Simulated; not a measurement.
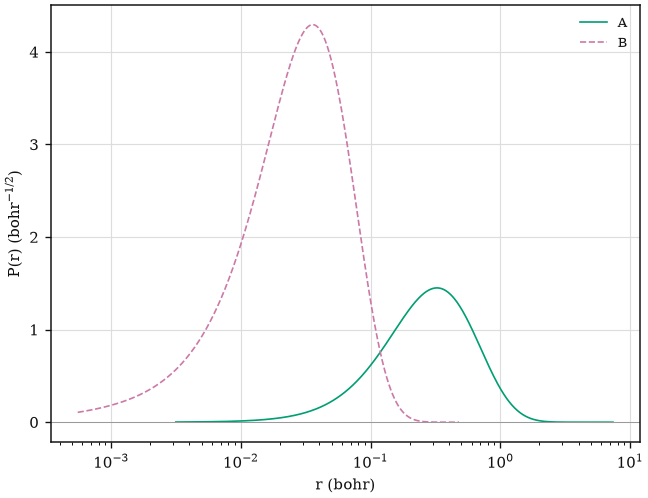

Two nuclei with the same 16 electrons, [Ne] 3s2 3p4 (3p1/2: 2, 3p3/2: 2), were computed: Pa⁷⁵⁺; S. Computed with the in-house radial solver: Dirac Kohn-Sham, BLYP, spin-unpolarised, spherical densities, finite nucleus.

The plot shows P(r) = r R(r) of the 2p1/2 orbital in both runs (large components where relativistic).

**Which curve belongs to which run?**

A is S (⟨r⟩ = 0.441 bohr, eigenvalue −157.4 eV); B is Pa⁷⁵⁺ (⟨r⟩ = 0.0462 bohr, eigenvalue −26.85 keV). The larger nuclear charge pulls the orbital in.

Time and hardware: of two timed runs behind this, the shorter needed 0.05 s of wall time and the longer 0.06 s, on one thread (processor not recorded).
